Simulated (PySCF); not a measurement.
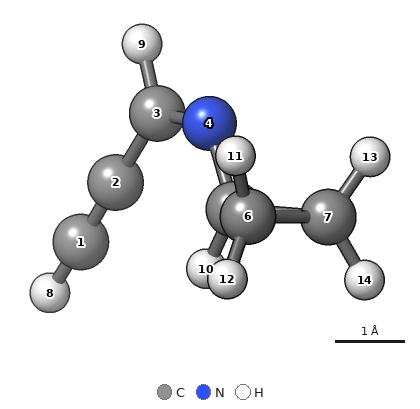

The structure (ball-and-stick view, seen at a tilt; atoms are numbered from 1 in the order of the input). Bond lengths as drawn: C–C 1.20 to 1.51 Å, C–H 1.05 to 1.09 Å and C–N 1.27 to 1.40 Å.

**C6H7N: NMR shielding calculation**

- system: C6H7N
- method: GIAO HCTH407/3-21G NMR shielding, non-relativistic, gas phase (PySCF 2.14.0)

The run did not end well. The geometry comes from this level: GFN2-xTB.

**Input**
```
{"job": {"kind": "nmr", "xc": "HCTH407", "basis": "3-21G", "pop": false, "scf": {"max_cycle": 3}}, "charge": 0, "multiplicity": 1}
C      3.073420    -0.760674    -0.559874
C      2.316926     0.133357    -0.288306
C      1.403705     1.172680     0.030047
N      0.149834     1.082578     0.182326
C     -0.529037    -0.130910     0.046627
C     -1.928763    -0.047411    -0.514885
C     -1.735523    -0.317572     0.935965
H      3.753613    -1.525157    -0.795379
H      1.842218     2.158174     0.155647
H      0.060201    -1.016986    -0.196927
H     -2.277544     0.931505    -0.802807
H     -2.253332    -0.849027    -1.160105
H     -1.952438     0.478799     1.629876
H     -1.923957    -1.309830     1.315629
```

The first line tells a small driver script what to run in PySCF; the rest is the geometry in Å.

Hardware: 1 CPU thread, shared host.

Launch command:
```bash
OMP_NUM_THREADS=1 python <driver script> task.json out
```

**The program's output**
```
final grid: 115848 points
cycle   1  E = -285.8041195451  dE =  8.151e-01  |g| = 4.048e-01  |ddm| = 4.340e+00
cycle   2  E = -285.7368274979  dE =  6.729e-02  |g| = 6.551e-01  |ddm| = 1.741e+00
cycle   3  E = -285.8365668929  dE = -9.974e-02  |g| = 2.381e-01  |ddm| = 1.208e+00
SCF not converged, last energy = -285.8365668929
```

**What the run reported**

```csv
quantity,value
outcome,not converged
total energy,−285.836567 hartree
HOMO,−5.77 eV
LUMO,−1.64 eV
dipole moment,2.42 D
wall time,2.2 s
peak memory,0.42 GiB
```

**Diagnosis**

Some settings of this run were drawn to be unusual or wrong. The run did not converge. At least one of its steps failed, so the values that rest on that step are not results.

Hardware used: one thread of Arm Neoverse V1. The machine was shared with other jobs.
